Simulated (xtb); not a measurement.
# GeSiN2H8 (SMILES N[SiH2][GeH2][NH2]): PTB

Wanted: the response to a field of GeSiN2H8. 

The calculation is run with xtb 6.7.1 later snapshot.

1 further run of the same task is left out (it didn't finish).

## Step 1: The structure to begin with

GeSiN2H8 has 12 atoms, charge 0, and is taken as a singlet. As SMILES, `N[SiH2][GeH2][NH2]`. Geometry: relaxed at PBE0-D4/def2-TZVP. This is one conformer, not always the lowest.

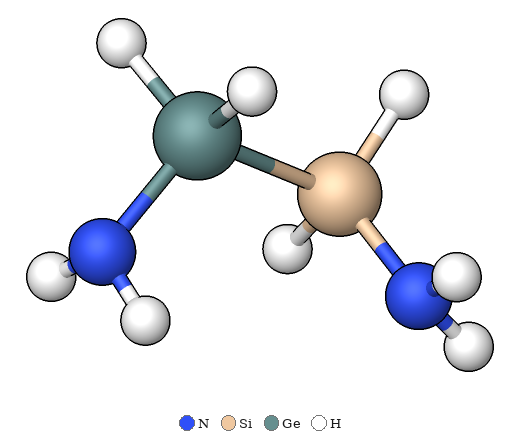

The structure, seen from a chosen angle (nitrogen blue, silicon light orange, germanium teal, hydrogen white).

## Step 2: The response to a field at PTB

File .CHRG:

```
0
```

File .UHF:

```
0
```

File mol.xyz:

```xyz
12
start
N     -1.36220000     1.26590000    -0.83360000
Si    -0.99240000     0.55270000     0.69720000
Ge     1.21200000    -0.35770000     0.52850000
N      1.36480000    -1.66390000    -0.78000000
H     -2.32270000     1.47280000    -1.06000000
H     -0.75530000     1.98370000    -1.19790000
H     -1.09550000     1.46860000     1.87770000
H     -1.98460000    -0.53680000     0.91150000
H      1.67110000    -1.01020000     1.84640000
H      2.21540000     0.75180000     0.14600000
H      0.98930000    -1.35750000    -1.66910000
H      0.87780000    -2.51460000    -0.52710000
```

The run is started by

```bash
$ xtb mol.xyz --alpha --ptb | tee out.txt
```

Log:

```text
* xtb version 6.7.1
   ID    Z sym.   atoms
    1    7 N      1, 4
    2   14 Si     2
    3   32 Ge     3
    4    1 H      5-12

           -------------------------------------------------
          |                Calculation Setup                |
           -------------------------------------------------

          program call               : xtb mol.xyz --alpha --ptb
          coordinate file            : mol.xyz
          omp threads                :                     1

           -------------------------------------------------
          |                      P T B                      |
           -------------------------------------------------

                              @@@ @

          ...................................................
          :                      SETUP                      :
          :.................................................:
          :  # atomic orbitals                  92          :
          :  # shells                           44          :
          :  # electrons                        26          :
          :  # open shells                       0          :
          :  max. iterations                     2          :
          :  Hamiltonian                       PTB          :
          :  PC potential                    false          :
          :  electronic temp.          300.0000000     K    :
          :  -> integral cutoff          0.2500000E+02      :
          :  verbosity level                     2          :
          ...................................................

          --- Calculation progress: ---
              1st iteration...
              2nd iteration...
          --- Two-step SCF done. ---

           -------------------------------------------------
          |                Property Printout                |
           -------------------------------------------------

    * Orbital Energies and Occupations

         #    Occupation            Energy/Eh            Energy/eV
      -------------------------------------------------------------
         1        2.0000           -0.9833049             -26.7571
         2        2.0000           -0.9465949             -25.7582
         3        2.0000           -0.7647909             -20.8110
         4        2.0000           -0.6614700             -17.9995
         5        2.0000           -0.5535544             -15.0630
         6        2.0000           -0.5255830             -14.3018
         7        2.0000           -0.4932113             -13.4210
         8        2.0000           -0.4486162             -12.2075
         9        2.0000           -0.4366285             -11.8813
        10        2.0000           -0.4069845             -11.0746
        11        2.0000           -0.3946168             -10.7381
        12        2.0000           -0.3551620              -9.6645
        13        2.0000           -0.3320798              -9.0364 (HOMO)
        14                          0.1022559               2.7825 (LUMO)
        15                          0.1477264               4.0198
        16                          0.2185214               5.9463
        17                          0.2575078               7.0071
        18                          0.2713951               7.3850
        19                          0.2802659               7.6264
        20                          0.2942491               8.0069
        21                          0.3031241               8.2484
        22                          0.3091630               8.4128
        23                          0.3522075               9.5841
        24                          0.3672250               9.9927
       ...                                ...                  ...
        92                        145.5452862            3960.4888
      -------------------------------------------------------------
                  HL-Gap            0.4343357 Eh           11.8189 eV
             Fermi-level            0.0000000 Eh            0.0000 eV

    * Atomic partial charges (q)     Shell populations (p)
    ------------------------------------------------------------------------------------
      #  sym   q                     1          2          3          4          5
    ------------------------------------------------------------------------------------
      1  N    -0.28876               0.77426    0.33724    2.84528    1.26298    0.06900
      2  Si    0.45119               0.65538    0.18682    1.81308    0.49516    0.39837
      3  Ge    0.24085               0.73770    0.21423    1.77766    0.63700    0.39256
      4  N    -0.25732               0.78983    0.34892    2.76690    1.27682    0.07485
      5  H     0.02882               0.61088    0.10662    0.25368
      6  H     0.02863               0.60759    0.10992    0.25387
      7  H    -0.09234               0.77869    0.24444    0.06921
      8  H    -0.07686               0.77417    0.23675    0.06595
      9  H    -0.03969               0.72521    0.24572    0.06876
     10  H    -0.04069               0.72589    0.24624    0.06856
     11  H     0.02340               0.61360    0.11044    0.25256
     12  H     0.02278               0.61380    0.10964    0.25377
    ------------------------------------------------------------------------------------
      total:   0.00000

Wiberg/Mayer (AO) data.
largest (>0.10) Wiberg bond orders for each atom

 ---------------------------------------------------------------------------
     #   Z sym  total        # sym  WBO       # sym  WBO       # sym  WBO
 ---------------------------------------------------------------------------
     1   7      3.111 --     6      1.071     5      1.071     2      0.939
     2  14      3.677 --     8      0.959     7      0.944     1      0.939
                             3      0.845
     3  32      3.765 --     9      0.990    10      0.985     4      0.892
                             2      0.845
     4   7      3.046 --    12      1.060    11      1.057     3      0.892
     5   1      1.109 --     1      1.071
     6   1      1.122 --     1      1.071
     7   1      1.030 --     2      0.944
     8   1      1.043 --     2      0.959
     9   1      1.046 --     3      0.990
    10   1      1.045 --     3      0.985
    11   1      1.108 --     4      1.057
    12   1      1.109 --     4      1.060
 ---------------------------------------------------------------------------

Topologies differ in total number of bonds
Writing topology from bond orders to xtbtopo.mol

 --------------------------------------
    Molecular dipole moment (a.u.)
    X        Y        Z
 --------------------------------------
   -0.7533   0.5505  -0.1712
 --------------------------------------
    Total dipole moment (a.u. / Debye):
    0.9486   2.4112

 --------------------------------------
    Molecular quadrupole tensor: (a.u.)
         X         Y         Z
    X   -4.1096
    Y    6.2838    3.8537
    Z    4.9924   -6.8807    0.2559

 --------------------------------------
    Numerical polarizability tensor: (a.u.)
         X         Y         Z
    X   65.0276   -3.0520   -0.6637
    Y   -3.0520   61.6118    1.3446
    Z   -0.6637    1.3446   63.5184
 --------------------------------------
    Total isotropic dipole polarizability (a.u. / Å³):
   63.3859   9.3928

------------------------------------------------------------------------
------------------------------------------------------------------------
 total:
 * wall-time:     0 d,  0 h,  0 min,  0.058 sec
 *  cpu-time:     0 d,  0 h,  0 min,  0.058 sec
 * ratio c/w:     0.992 speedup
 SCF:
 * wall-time:     0 d,  0 h,  0 min,  0.056 sec
 *  cpu-time:     0 d,  0 h,  0 min,  0.056 sec
 * ratio c/w:     0.992 speedup
```

Standard error:

```text
normal termination of xtb
```

Wall time 0.075 s (1 thread of Arm Neoverse N1, shared host).

## Step 3: Summary of results

Level: PTB.

```
                  quantity       value
             dipole moment      2.41 D
               HOMO energy    -9.04 eV
               LUMO energy     2.78 eV
             HOMO–LUMO gap    11.82 eV
mean static polarisability  63.4 bohr³
```
